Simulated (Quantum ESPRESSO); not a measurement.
# KTaO3, cubic perovskite type, strained in the (001) plane, stepped through biaxial strain in the plane, part 2 of 6

Wanted: a table for KTaO3, cubic perovskite type, strained in the (001) plane against biaxial strain in the plane, and what can be fitted to it.

Quantum ESPRESSO 7.5; plane-wave DFT, PBE, JTH PAW pseudopotentials.

So far. Step 2 (Relaxing cell and ions of the reference):  The last row is no step: it is a fresh SCF in the final cell with a new plane-wave basis, +1 meV from the row before.

## 3. Relaxing cell and ions, -4 %

What the set-up leaves free in this member is relaxed.

The input, m0.relax.in:

```
&control
  prefix = 'm0.relax'
  outdir = './out'
  pseudo_dir = './pseudo'
  nstep = 40
  forc_conv_thr = 0.001
  calculation = 'vc-relax'
/
&system
  ibrav = 0
  nat = 5
  ntyp = 3
  ecutwfc = 56
  ecutrho = 448
  occupations = 'fixed'
/
&electrons
  conv_thr = 1e-10
  mixing_beta = 0.6
  electron_maxstep = 120
/
&ions
/
&cell
  cell_dofree = 'z'
  press_conv_thr = 0.3
/
ATOMIC_SPECIES
  K   39.0983  K.GGA_PBE-JTH.UPF
  O   15.9990  O.GGA_PBE-JTH.UPF
  Ta  180.9479  Ta.GGA_PBE-JTH.UPF
CELL_PARAMETERS angstrom
  3.85887569952000 0.00000000000000 0.00000000000000
  0.00000000000000 3.85887569952000 0.00000000000000
  0.00000000000000 0.00000000000000 4.01966218700000
ATOMIC_POSITIONS crystal
  K   0.000000000000 0.000000000000 0.000000000000
  O   0.500000000000 0.500000000000 0.000000000000
  Ta  0.500000000000 0.500000000000 0.500000000000
  O   0.500000000000 0.000000000000 0.500000000000
  O   0.000000000000 0.500000000000 0.500000000000
K_POINTS automatic
  6 6 6 0 0 0
```

The run is started by

```console
OMP_NUM_THREADS=1 mpirun -n 4 pw.x -nk 4 -in m0.relax.in > m0.relax.out
```

The log of the run:

```text
[banner, memory and clock lines left out]
Program PWSCF v.7.5 starts
[citation notice left out]

[...]
Message from routine setup:
[...]
bravais-lattice index     =            0
     lattice parameter (alat)  =       7.2922  a.u.
     unit-cell volume          =     403.9315 (a.u.)^3
     number of atoms/cell      =            5
     number of atomic types    =            3
     number of electrons       =        40.00
     number of Kohn-Sham states=           20
     kinetic-energy cutoff     =      56.0000  Ry
     charge density cutoff     =     448.0000  Ry
     scf convergence threshold =      1.0E-10
     mixing beta               =       0.6000
     number of iterations used =            8  plain     mixing
     energy convergence thresh.=      1.0E-04
     force convergence thresh. =      1.0E-03
     press convergence thresh. =      3.0E-01
     Exchange-correlation= SLA PW PBX PBC
                           (   1   4   3   4   0   0   0)
     nstep                     =           40

[...]
PseudoPot. # 1 for K  read from file:
     ./pseudo/K.GGA_PBE-JTH.UPF
     Pseudo is Projector augmented-wave + core cor, Zval =  9.0
     Generated using ATOMPAW code
     Shape of augmentation charge: SINC**2
     Using radial grid of 1013 points,  5 beta functions with:
                l(1) =   0
                l(2) =   0
                l(3) =   1
                l(4) =   1
                l(5) =   2
     Q(r) pseudized with 0 coefficients

     PseudoPot. # 2 for O  read from file:
     ./pseudo/O.GGA_PBE-JTH.UPF
     Pseudo is Projector augmented-wave + core cor, Zval =  6.0
     Generated using ATOMPAW code
     Shape of augmentation charge: SINC**2
     Using radial grid of  943 points,  4 beta functions with:
                l(1) =   0
                l(2) =   0
                l(3) =   1
                l(4) =   1
     Q(r) pseudized with 0 coefficients

     PseudoPot. # 3 for Ta read from file:
     ./pseudo/Ta.GGA_PBE-JTH.UPF
     Pseudo is Projector augmented-wave + core cor, Zval = 13.0
     Generated using ATOMPAW code
     Shape of augmentation charge: SINC**2
     Using radial grid of 1120 points,  6 beta functions with:
                l(1) =   0
                l(2) =   0
                l(3) =   1
                l(4) =   1
                l(5) =   2
                l(6) =   2
     Q(r) pseudized with 0 coefficients

     atomic species   valence    mass     pseudopotential
     K                 9.00    39.09830     K ( 1.00)
     O                 6.00    15.99900     O ( 1.00)
     Ta               13.00   180.94790     Ta( 1.00)

     16 Sym. Ops., with inversion, found

[...]
number of k points=    40
[...]
Dense  grid:    64687 G-vectors     FFT dimensions: (  50,  50,  54)

     Smooth grid:    22865 G-vectors     FFT dimensions: (  36,  36,  40)

     Initial potential from superposition of free atoms

     starting charge      39.9803, renormalised to      40.0000
     Starting wfcs are   55 randomized atomic wfcs
     Checking if some PAW data can be deallocated...

     per-process dynamical memory:    64.1 Mb

     Self-consistent Calculation

     iteration #  1     ecut=    56.00 Ry     beta= 0.60
     Davidson diagonalization with overlap
     ethr =  1.00E-02,  avg # of iterations =  1.1

     total energy              =    -964.85003750 Ry
     estimated scf accuracy    <       1.75454933 Ry

     iteration #  2     ecut=    56.00 Ry     beta= 0.60
[...]
total energy              =    -965.30493080 Ry
     estimated scf accuracy    <       1.91901954 Ry

     iteration #  3     ecut=    56.00 Ry     beta= 0.60
[...]
total energy              =    -965.64912552 Ry
     estimated scf accuracy    <       0.02023621 Ry

     iteration #  4     ecut=    56.00 Ry     beta= 0.60
[...]
total energy              =    -965.66498520 Ry
     estimated scf accuracy    <       0.02353025 Ry

     iteration #  5     ecut=    56.00 Ry     beta= 0.60
[...]
total energy              =    -965.66738782 Ry
     estimated scf accuracy    <       0.00272392 Ry

     iteration #  6     ecut=    56.00 Ry     beta= 0.60
[...]
total energy              =    -965.66761867 Ry
     estimated scf accuracy    <       0.00605046 Ry

[...]
iteration # 14     ecut=    56.00 Ry     beta= 0.60
[...]
total energy              =    -965.66851270 Ry
     estimated scf accuracy    <          2.5E-10 Ry

     iteration # 15     ecut=    56.00 Ry     beta= 0.60
[...]
total energy              =    -965.66851270 Ry
     estimated scf accuracy    <          4.1E-09 Ry

     iteration # 16     ecut=    56.00 Ry     beta= 0.60
[...]
total energy              =    -965.66851270 Ry
     estimated scf accuracy    <          1.1E-09 Ry

     iteration # 17     ecut=    56.00 Ry     beta= 0.60
[...]
End of self-consistent calculation

          k = 0.0000 0.0000 0.0000 (  2867 PWs)   bands (ev):

   -57.7437 -24.3378 -24.3378 -24.2544 -17.7133  -8.2985  -7.7074  -7.2167
    -1.3293  -1.2534  -1.2534   7.0010   7.2206   7.2206   8.2323   8.4689
     8.4689   8.9246   9.0029   9.0029

          k = 0.0000 0.0000 0.1600 (  2890 PWs)   bands (ev):

   -57.7435 -24.3370 -24.3370 -24.2765 -17.7049  -8.2977  -7.7025  -7.0174
    -1.2761  -1.2449  -1.2449   6.4736   7.1907   7.1907   8.1213   8.1364
     8.1621   8.1621   8.8221   8.8221

[...]
highest occupied level (ev):     9.5702

!    total energy              =    -965.66851270 Ry
     total all-electron energy =      -965.668513 Ry
     estimated scf accuracy    <          2.6E-11 Ry

     The total energy is the sum of the following terms:
     one-electron contribution =     -60.73210621 Ry
     hartree contribution      =      57.04545938 Ry
     xc contribution           =     -57.32220051 Ry
     ewald contribution        =    -211.33189964 Ry
     one-center paw contrib.   =    -693.32776572 Ry

     convergence has been achieved in  17 iterations

     Forces acting on atoms (cartesian axes, Ry/au):

     atom    1 type  1   force =     0.00000000    0.00000000    0.00000000
     atom    2 type  2   force =     0.00000000    0.00000000    0.00000000
     atom    3 type  3   force =     0.00000000    0.00000000    0.00000000
     atom    4 type  2   force =     0.00000000    0.00000000    0.00000000
     atom    5 type  2   force =     0.00000000    0.00000000    0.00000000

     Total force =     0.000000     Total SCF correction =     0.000000

     Computing stress (Cartesian axis) and pressure

          total   stress  (Ry/bohr**3)                   (kbar)     P=      192.71
   0.00172707   0.00000000   0.00000000          254.06        0.00        0.00
   0.00000000   0.00172707   0.00000000            0.00      254.06        0.00
   0.00000000   0.00000000   0.00047585            0.00        0.00       70.00

     BFGS Geometry Optimization
     Energy error            =      2.3E-03 Ry
     Gradient error          =      0.0E+00 Ry/Bohr
     Cell gradient error     =      7.0E+01 kbar

     number of scf cycles    =   1
     number of bfgs steps    =   0

     enthalpy           new  =    -965.6685126962 Ry

     new trust radius        =       0.0478183252 bohr
     new conv_thr            =            1.0E-10 Ry

     new unit-cell volume =    408.73679 a.u.^3 (    60.56854 Ang^3 )
     density =      7.34864 g/cm^3

CELL_PARAMETERS (angstrom)
   3.858875700   0.000000000   0.000000000
   0.000000000   3.858875700   0.000000000
   0.000000000   0.000000000   4.067481139

ATOMIC_POSITIONS (crystal)
K                0.0000000000        0.0000000000        0.0000000000
O                0.5000000000        0.5000000000        0.0000000000
Ta               0.5000000000        0.5000000000        0.5000000000
O                0.5000000000        0.0000000000        0.5000000000
O                0.0000000000        0.5000000000        0.5000000000

[...]
NEW-OLD atomic charge density approx. for the potential
     New effective cutoffs (rho, wfc):  447.30   55.98

     per-process dynamical memory:    96.5 Mb

[...]
!    total energy              =    -965.66991476 Ry
[...]
Total force =     0.000000     Total SCF correction =     0.000000
[...]
number of bfgs steps    =   1
[...]
new trust radius        =       0.0152319760 bohr
[...]
!    total energy              =    -965.67001006 Ry
[...]
Total force =     0.000000     Total SCF correction =     0.000000
[...]
number of bfgs steps    =   2
[...]
new trust radius        =       0.0013092982 bohr
[...]
!    total energy              =    -965.67001068 Ry
[...]
Total force =     0.000000     Total SCF correction =     0.000000
[...]
Self-consistent Calculation

     iteration #  1     ecut=    56.00 Ry     beta= 0.60
     Davidson diagonalization with overlap
     ethr =  1.00E-06,  avg # of iterations = 10.4

     total energy              =    -964.93660865 Ry
     estimated scf accuracy    <       1.65954758 Ry

[...]
iteration # 22     ecut=    56.00 Ry     beta= 0.60
[...]
End of self-consistent calculation

          k = 0.0000 0.0000 0.0000 (  2939 PWs)   bands (ev):

   -58.0664 -24.6453 -24.6453 -24.5429 -17.9465  -8.5377  -7.9641  -7.2638
    -1.5751  -1.4734  -1.4734   6.7123   6.9854   6.9854   7.9671   8.2796
     8.2796   8.6826   8.8009   8.8009

          k = 0.0000 0.0000 0.1575 (  2935 PWs)   bands (ev):

   -58.0663 -24.6447 -24.6447 -24.5606 -17.9394  -8.5439  -7.9600  -7.0831
    -1.5236  -1.4661  -1.4661   6.2507   6.9624   6.9624   7.8686   7.8969
     8.0388   8.0388   8.5813   8.5813

[...]
highest occupied level (ev):     9.3552

!    total energy              =    -965.67022807 Ry
     total all-electron energy =      -965.670228 Ry
     estimated scf accuracy    <          9.7E-13 Ry

     The total energy is the sum of the following terms:
     one-electron contribution =     -62.50424562 Ry
     hartree contribution      =      57.55902593 Ry
     xc contribution           =     -57.26928524 Ry
     ewald contribution        =    -210.12977033 Ry
     one-center paw contrib.   =    -693.32595281 Ry

     convergence has been achieved in  22 iterations

     Forces acting on atoms (cartesian axes, Ry/au):

     atom    1 type  1   force =     0.00000000    0.00000000    0.00000000
     atom    2 type  2   force =     0.00000000    0.00000000    0.00000000
     atom    3 type  3   force =     0.00000000    0.00000000    0.00000000
     atom    4 type  2   force =     0.00000000    0.00000000    0.00000000
     atom    5 type  2   force =     0.00000000    0.00000000    0.00000000

     Total force =     0.000000     Total SCF correction =     0.000000

     Computing stress (Cartesian axis) and pressure

          total   stress  (Ry/bohr**3)                   (kbar)     P=      157.59
   0.00160665   0.00000000   0.00000000          236.35        0.00        0.00
   0.00000000   0.00160665   0.00000000            0.00      236.35        0.00
   0.00000000   0.00000000   0.00000045            0.00        0.00        0.07

[...]
```

Run time: 79 s. Hardware: 4 MPI ranks of Intel Xeon Platinum 8559C (Emerald Rapids), shared host; peak memory 0.67 GiB.

Relaxation path:

| step | energy less that of the first step (eV) | largest force (eV/Å) | volume (Å³) |
| --- | --- | --- | --- |
| 1 | 0.0000 | 0.0000 | 59.86 |
| 2 | -0.0191 | 0.0000 | 60.57 |
| 3 | -0.0204 | 0.0000 | 60.80 |
| 4 | -0.0204 | 0.0000 | 60.82 |
| 5 | -0.0233 | 0.0000 | 60.82 |

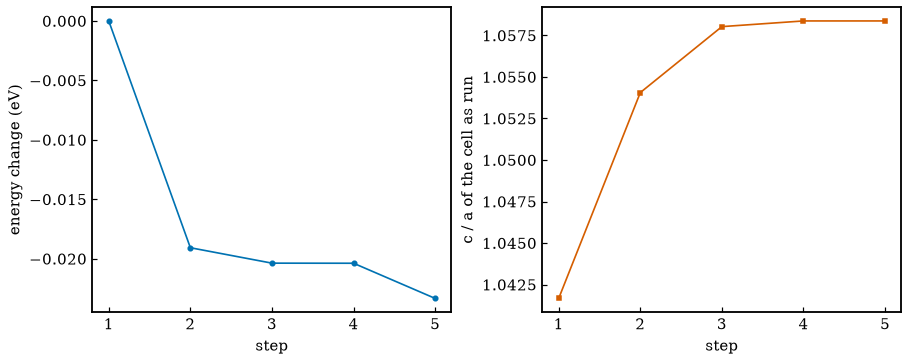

Energy and cell shape along the relaxation.

| conventional cell, symmetrised | before | after | change |
| --- | --- | --- | --- |
| a (Å) | 3.859 | 3.859 | +0.0 % |
| b (Å) | 3.859 | 3.859 | +0.0 % |
| c (Å) | 4.020 | 4.084 | +1.6 % |
| volume (Å³/atom) | 11.97 | 12.16 | +1.6 % |

The relaxed structure:

```xyz
5
Lattice="3.8589 0.0000 0.0000 0.0000 3.8589 0.0000 0.0000 0.0000 4.0841" Properties=species:S:1:pos:R:3 pbc="T T T"
K     0.0000    0.0000    0.0000
O     1.9294    1.9294    0.0000
Ta    1.9294    1.9294    2.0421
O     1.9294    0.0000    2.0421
O     0.0000    1.9294    2.0421
```

 The last row is no step: it is a fresh SCF in the final cell with a new plane-wave basis, -3 meV from the row before.

This step gave:

| Item | Value |
| --- | --- |
| free energy | -13138.6128 eV |
| valence top, on the run's zero | 9.355 eV |

## 4. Self-consistent run, -4 %

The self-consistent run of this member.

The input, m0.scf.in:

```
&control
  prefix = 'm0.scf'
  outdir = './out'
  pseudo_dir = './pseudo'
  calculation = 'scf'
  tprnfor = .true.
/
&system
  ibrav = 0
  nat = 5
  ntyp = 3
  ecutwfc = 45
  ecutrho = 360
  occupations = 'fixed'
  nbnd = 24
/
&electrons
  conv_thr = 1e-09
  mixing_beta = 0.6
  electron_maxstep = 120
/
ATOMIC_SPECIES
  K   39.0983  K.GGA_PBE-JTH.UPF
  O   15.9990  O.GGA_PBE-JTH.UPF
  Ta  180.9479  Ta.GGA_PBE-JTH.UPF
CELL_PARAMETERS angstrom
  3.85887570000000 0.00000000000000 0.00000000000000
  0.00000000000000 3.85887570000000 0.00000000000000
  0.00000000000000 0.00000000000000 4.08412320900000
ATOMIC_POSITIONS crystal
  K   0.000000000000 0.000000000000 0.000000000000
  O   0.500000000000 0.500000000000 0.000000000000
  Ta  0.500000000000 0.500000000000 0.500000000000
  O   0.500000000000 0.000000000000 0.500000000000
  O   0.000000000000 0.500000000000 0.500000000000
K_POINTS automatic
  6 6 6 0 0 0
```

The run is started by

```console
OMP_NUM_THREADS=1 mpirun -n 4 pw.x -nk 4 -in m0.scf.in > m0.scf.out
```

The log of the run:

```text
[banner, memory and clock lines left out]
Program PWSCF v.7.5 starts
[citation notice left out]

[...]
Message from routine setup:
[...]
bravais-lattice index     =            0
     lattice parameter (alat)  =       7.2922  a.u.
     unit-cell volume          =     410.4091 (a.u.)^3
     number of atoms/cell      =            5
     number of atomic types    =            3
     number of electrons       =        40.00
     number of Kohn-Sham states=           24
     kinetic-energy cutoff     =      45.0000  Ry
     charge density cutoff     =     360.0000  Ry
     scf convergence threshold =      1.0E-09
     mixing beta               =       0.6000
     number of iterations used =            8  plain     mixing
     Exchange-correlation= SLA PW PBX PBC
                           (   1   4   3   4   0   0   0)

[...]
PseudoPot. # 1 for K  read from file:
     ./pseudo/K.GGA_PBE-JTH.UPF
     Pseudo is Projector augmented-wave + core cor, Zval =  9.0
     Generated using ATOMPAW code
     Shape of augmentation charge: SINC**2
     Using radial grid of 1013 points,  5 beta functions with:
                l(1) =   0
                l(2) =   0
                l(3) =   1
                l(4) =   1
                l(5) =   2
     Q(r) pseudized with 0 coefficients

     PseudoPot. # 2 for O  read from file:
     ./pseudo/O.GGA_PBE-JTH.UPF
     Pseudo is Projector augmented-wave + core cor, Zval =  6.0
     Generated using ATOMPAW code
     Shape of augmentation charge: SINC**2
     Using radial grid of  943 points,  4 beta functions with:
                l(1) =   0
                l(2) =   0
                l(3) =   1
                l(4) =   1
     Q(r) pseudized with 0 coefficients

     PseudoPot. # 3 for Ta read from file:
     ./pseudo/Ta.GGA_PBE-JTH.UPF
     Pseudo is Projector augmented-wave + core cor, Zval = 13.0
     Generated using ATOMPAW code
     Shape of augmentation charge: SINC**2
     Using radial grid of 1120 points,  6 beta functions with:
                l(1) =   0
                l(2) =   0
                l(3) =   1
                l(4) =   1
                l(5) =   2
                l(6) =   2
     Q(r) pseudized with 0 coefficients

     atomic species   valence    mass     pseudopotential
     K                 9.00    39.09830     K ( 1.00)
     O                 6.00    15.99900     O ( 1.00)
     Ta               13.00   180.94790     Ta( 1.00)

     16 Sym. Ops., with inversion, found

[...]
number of k points=    40
[...]
Dense  grid:    47283 G-vectors     FFT dimensions: (  45,  45,  48)

     Smooth grid:    16825 G-vectors     FFT dimensions: (  32,  32,  36)

     Check: negative core charge=   -0.000003

     Initial potential from superposition of free atoms

     starting charge      39.9803, renormalised to      40.0000
     Starting wfcs are   55 randomized atomic wfcs
     Checking if some PAW data can be deallocated...

     per-process dynamical memory:    46.4 Mb

     Self-consistent Calculation

     iteration #  1     ecut=    45.00 Ry     beta= 0.60
     Davidson diagonalization with overlap
     ethr =  1.00E-02,  avg # of iterations =  2.3

     total energy              =    -964.85104750 Ry
     estimated scf accuracy    <       1.75366217 Ry

     iteration #  2     ecut=    45.00 Ry     beta= 0.60
[...]
total energy              =    -965.11270889 Ry
     estimated scf accuracy    <       2.57032134 Ry

     iteration #  3     ecut=    45.00 Ry     beta= 0.60
[...]
total energy              =    -965.66214893 Ry
     estimated scf accuracy    <       0.05482662 Ry

     iteration #  4     ecut=    45.00 Ry     beta= 0.60
[...]
total energy              =    -965.66436070 Ry
     estimated scf accuracy    <       0.02432818 Ry

     iteration #  5     ecut=    45.00 Ry     beta= 0.60
[...]
total energy              =    -965.66466027 Ry
     estimated scf accuracy    <       0.00556242 Ry

     iteration #  6     ecut=    45.00 Ry     beta= 0.60
[...]
total energy              =    -965.66628444 Ry
     estimated scf accuracy    <       0.00251166 Ry

[...]
iteration #  9     ecut=    45.00 Ry     beta= 0.60
[...]
total energy              =    -965.66628434 Ry
     estimated scf accuracy    <       0.00000264 Ry

     iteration # 10     ecut=    45.00 Ry     beta= 0.60
[...]
total energy              =    -965.66628408 Ry
     estimated scf accuracy    <       0.00000823 Ry

     iteration # 11     ecut=    45.00 Ry     beta= 0.60
[...]
total energy              =    -965.66628519 Ry
     estimated scf accuracy    <       0.00000014 Ry

     iteration # 12     ecut=    45.00 Ry     beta= 0.60
[...]
End of self-consistent calculation

          k = 0.0000 0.0000 0.0000 (  2073 PWs)   bands (ev):

   -58.0654 -24.6440 -24.6440 -24.5413 -17.9455  -8.5395  -7.9660  -7.2657
    -1.5731  -1.4714  -1.4714   6.7129   6.9865   6.9865   7.9680   8.2803
     8.2803   8.6837   8.8020   8.8020  11.5589  11.5589  11.6394  15.6200

          k = 0.0000 0.0000 0.1575 (  2089 PWs)   bands (ev):

   -58.0652 -24.6434 -24.6434 -24.5591 -17.9384  -8.5457  -7.9619  -7.0850
    -1.5217  -1.4641  -1.4641   6.2512   6.9635   6.9635   7.8694   7.8976
     8.0396   8.0396   8.5823   8.5823  11.6702  12.2785  12.2785  16.6847

[...]
highest occupied, lowest unoccupied level (ev):     9.3560   11.5589

!    total energy              =    -965.66628524 Ry
     total all-electron energy =      -965.666285 Ry
     estimated scf accuracy    <          5.4E-10 Ry

     The total energy is the sum of the following terms:
     one-electron contribution =     -62.49974214 Ry
     hartree contribution      =      57.55751192 Ry
     xc contribution           =     -57.26776796 Ry
     ewald contribution        =    -210.12977030 Ry
     one-center paw contrib.   =    -693.32651676 Ry

     convergence has been achieved in  12 iterations

     Forces acting on atoms (cartesian axes, Ry/au):

     atom    1 type  1   force =     0.00000000    0.00000000    0.00000000
     atom    2 type  2   force =     0.00000000    0.00000000    0.00000000
     atom    3 type  3   force =     0.00000000    0.00000000    0.00000000
     atom    4 type  2   force =     0.00000000    0.00000000    0.00000000
     atom    5 type  2   force =     0.00000000    0.00000000    0.00000000

     Total force =     0.000000     Total SCF correction =     0.000000

[...]
```

The job ended after 11 s (4 MPI ranks; peak memory 0.47 GiB).

Numbers from this step:

```
free energy                          : -13138.5591 eV
valence top, on the run's zero       : 9.356 eV
conduction bottom, on the run's zero : 11.56 eV
gap by band count                    : 2.203 eV
```

(Continued in part 3 of 6.)

[Logs are printed without paths, hosts, clocks, repeated set-up lines and the standing remarks that a program may print on its own settings, such as how far it seeks lower states.]

[Hosts, paths, dates, database ids (printed as entryN), source tags and the programs' standing remarks are cut or masked in the printed files.]

[Maps of the electrostatic potential energy from the unnamed code leave out the sawtooth potential of an applied field or a dipole correction, so their vacuum need not be flat; planar profiles and work functions include it.]
